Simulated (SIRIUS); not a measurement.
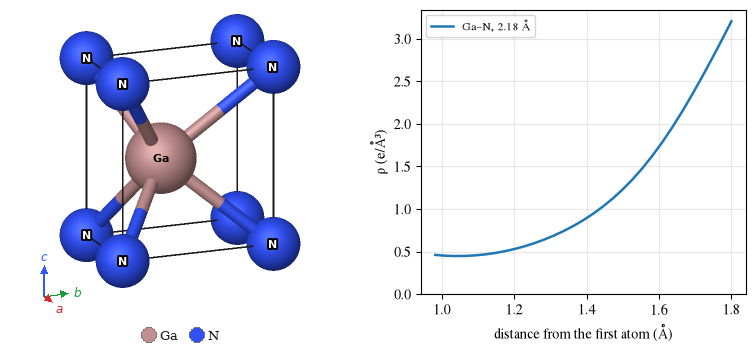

The picture shows: GaN. Total electron density along straight lines between neighbouring atoms. The curves leave out the atomic cores. The structure is drawn too.

Space group P-6m2; a generated structure, not necessarily the stable one.

The calculation used SIRIUS, Kohn-Sham DFT of a periodic cell, PBE, all-electron FP-LAPW.

The calculation treats all electrons.

```
Ga N
1.0
     2.98064    0.00000    0.00000
    -1.49032    2.58131    0.00000
     0.00000    0.00000    2.68337
Ga N
1 1
Direct
  0.66667 0.33333 0.50000
  0.00000 0.00000 0.00000
```

### What can be read from the curves?

Ga–N (2.18 Å): ρ is about 0.45 e/Å³ halfway.

Time and hardware: the PBE single point behind this (2 atoms in its input) took 2.5 min (wall time) on one thread of Arm Neoverse V2. The host was shared with other jobs.
